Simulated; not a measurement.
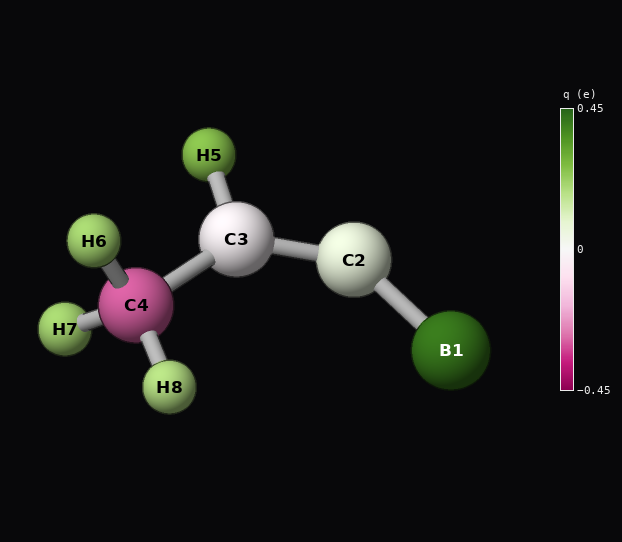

Atoms are coloured by their Mulliken charges. The species has charge +1 and is a spin singlet. The computed structure is the end point of a PBE0-D4/def2-TZVP optimisation. No frequency run is at hand to confirm it as a minimum. Level of theory: RKS PBE0-D4/def2-TZVP.

**Which atom carries the highest charge (most positive or least negative)?**

B1 (0.41 e).

**And the lowest?**

C4 (−0.29 e).

Give the Mulliken charges atom by atom.

```json
{"atom": "B1", "value (e)": "0.41"}
{"atom": "C2", "value (e)": "0.06"}
{"atom": "C3", "value (e)": "−0.02"}
{"atom": "C4", "value (e)": "−0.29"}
{"atom": "H5", "value (e)": "0.25"}
{"atom": "H6", "value (e)": "0.21"}
{"atom": "H7", "value (e)": "0.21"}
{"atom": "H8", "value (e)": "0.18"}
```

Mulliken values depend strongly on the basis set and can even reverse the polarity of a bond.

The PBE0-D4/def2-TZVP run behind this (8 atoms in its input) took 19 s on 2 threads of Arm Neoverse V1. The command was `dft run in.yaml --threads 2 --pin off --events-out ev --progress --plain --max-ram 4352MiB`. The host was shared with other jobs. The program was a development build.
